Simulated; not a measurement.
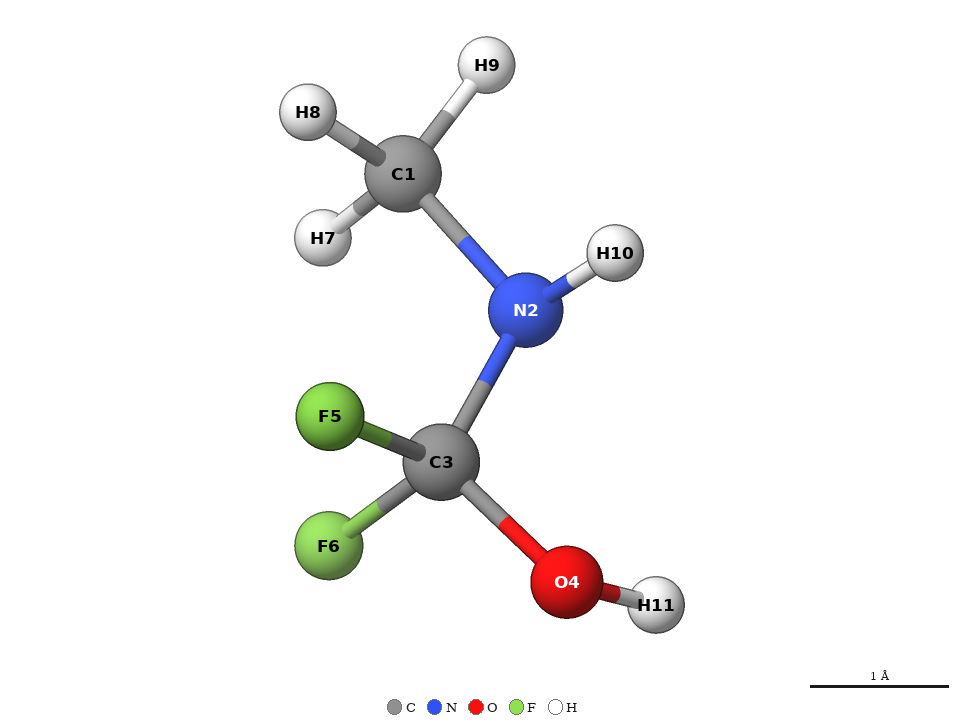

Orthographic view with a scale bar. Computed geometry: PBE0-D4/def2-TZVP optimisation.

Give an XYZ file in the frame of the picture: x to the right, y up, z towards the viewer, origin at the mean of the atomic positions.

```xyz
11
C2H5F2NO
C   -0.36   1.22  -0.71
N    0.53   0.23  -0.12
C   -0.09  -0.87   0.50
O    0.83  -1.74   1.00
F   -0.89  -0.54   1.54
F   -0.90  -1.48  -0.40
H   -0.95   0.76  -1.51
H   -1.05   1.67   0.01
H    0.24   2.01  -1.15
H    1.18   0.65   0.53
H    1.47  -1.91   0.31
```

A run of the PBE0-D4/def2-TZVP relaxation behind this (11 atoms in its input) took 37 s on 4 threads of Arm Neoverse V1. The host was shared, so the time is rough. The program was a development build.
